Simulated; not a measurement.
BNH5OCl: several calculations on one system

### Relaxation

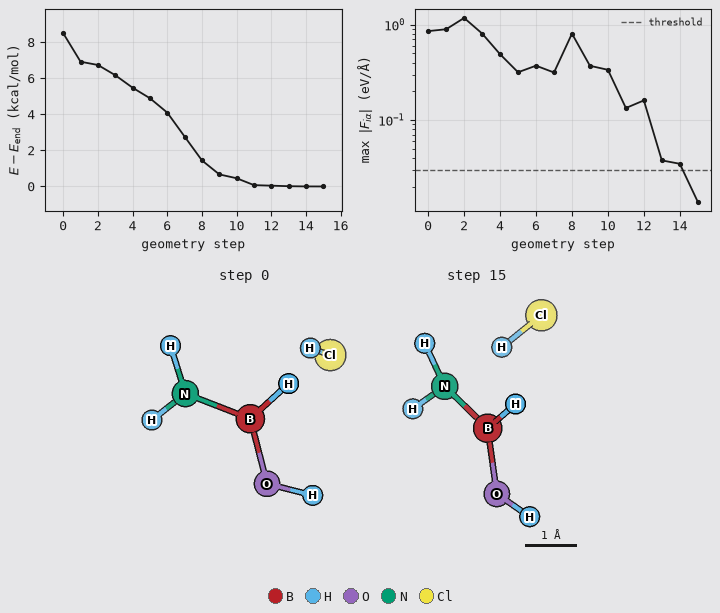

First and last geometry of a relaxation of BNH$_{5}$OCl, with the history of the run. A ball-and-stick model, seen from a free direction.

The run was meant to prepare an end point of a later path (reaction) calculation, from a guessed geometry; whether the relaxed structure still is that end point isn't judged here.

Computed with RKS PBE-D4/6-31G*. (no spin polarisation; force threshold 0.03 eV/Å; at most 50 steps)

> Did the run converge, and what did it change?

It converged. Over 15 geometry steps the energy falls by 8.50 kcal/mol. The largest force component goes from 0.86 to 0.014 eV/Å. The atom that moves furthest after the best rigid fit is an H atom (1.04 Å). Largest moves by element: H 1.04 Å, Cl 0.93 Å, N 0.61 Å, B 0.34 Å, O 0.32 Å. Near-neighbour distances that change, for instance: B–N 1.409 → 1.439 Å, Cl–H 1.342 → 1.352 Å, B–O 1.379 → 1.371 Å. Bond angles that change, for instance: B–N–H 123.3° → 119.2°, B–N–H 121.9° → 119.0°, O–B–N 119.4° → 117.3°. Cost: 41 s on 1 thread of Arm Neoverse V1, with other jobs on the host, peak memory 0.15 GiB.

### Relaxation

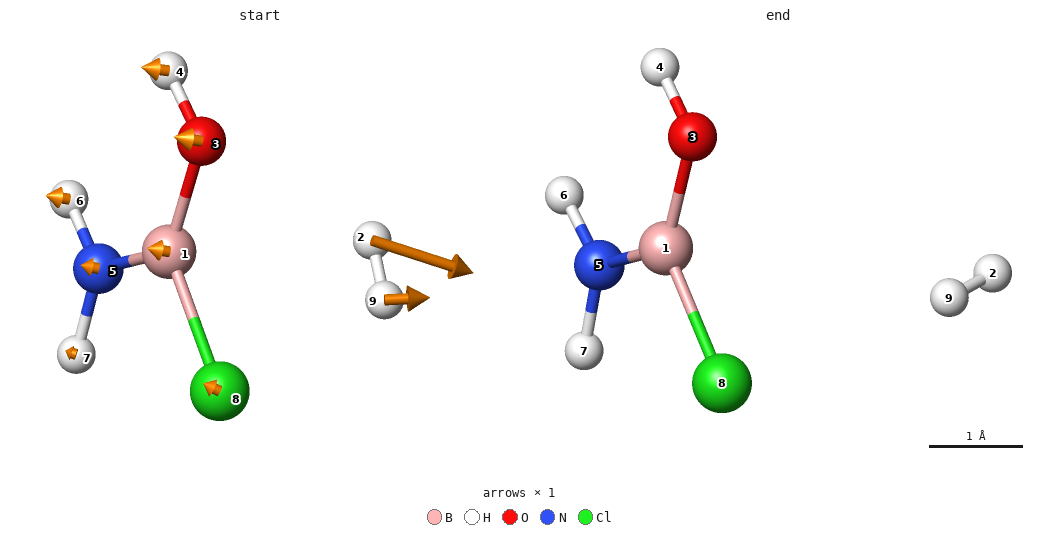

The structure of BNH₅OCl before (left) and after (right) a relaxation, at one scale. The orange arrows give the displacements, at their true length.

Style: ball-and-stick. Shown at a tilt.

The run was meant to prepare an end point of a later path (reaction) calculation, from a guessed geometry; whether the relaxed structure still is that end point isn't judged here.

These are results of RKS PBE-D4/6-31G*, not measurements. Settings: no spin polarisation; force threshold 0.03 eV/Å; at most 50 steps.

Q: Describe what moved and what it gained.

A: Over 17 geometry steps the energy falls by 0.208 eV. The largest force component goes from 1.6 to 0.015 eV/Å. The forces were under the threshold at step 10 (counted from 0), but the run went on from there. The atom that moves furthest after the best rigid fit is H2 (1.20 Å). Largest moves by element: H 1.20 Å, O 0.32 Å, B 0.25 Å, N 0.20 Å, Cl 0.20 Å. Among the contacts that change: B1–Cl8 1.836 → 1.796 Å, H2–H9 0.712 → 0.752 Å.

Limits of the set-up: the start holds two separate molecules, 2.4 Å apart at their closest, whose relative position is a soft coordinate.

### Path

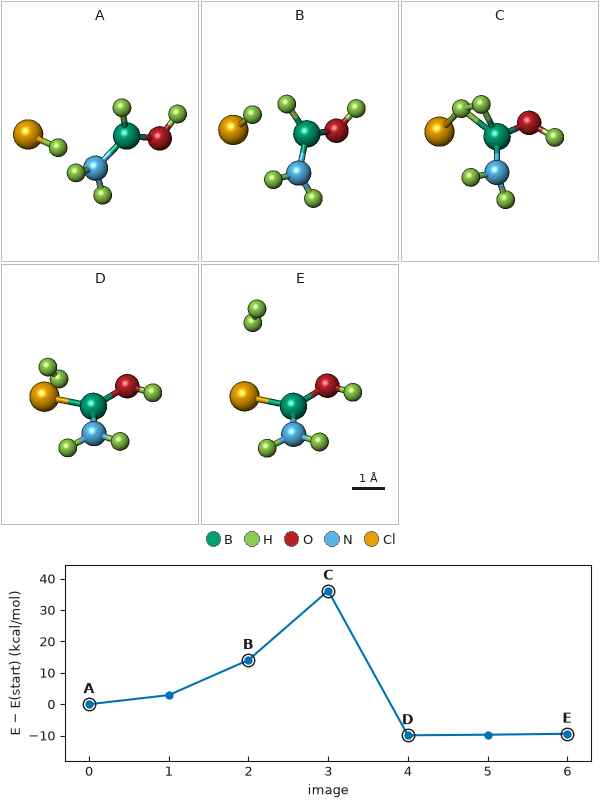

A search for the minimum-energy path of BNH5OCl by the nudged elastic band. Images are numbered from 0 (start) to 6 (end). Frames A to E are images 0, 2, 3, 4, 6. Style: ball-and-stick. Shown from a free direction.

These are results of RKS PBE-D4/6-31G*, not measurements. Settings: 5 movable images; climbing image; force threshold 0.05 eV/Å; iteration limit 60; starting path through a guess of the saddle point.

Question: Describe the mechanism and the energy profile.

Answer: Breaking: B–H (1.21 → 3.79 Å), Cl–H (1.35 → 3.11 Å). Forming: B–Cl (3.79 → 1.80 Å), H–H (3.14 → 0.75 Å). Forward barrier 36.1 kcal/mol, backward barrier 45.5 kcal/mol, with image 3 at the top; the reaction energy is −9.4 kcal/mol. Image 4 lies below both ends, at −9.9 kcal/mol, which points to an intermediate minimum that so few images don't resolve. The band converged in 47 iterations, with a climbing image at the top.

The run took 7.8 min on 1 thread of Arm Neoverse V1, with other jobs on the host, peak memory 0.12 GiB.
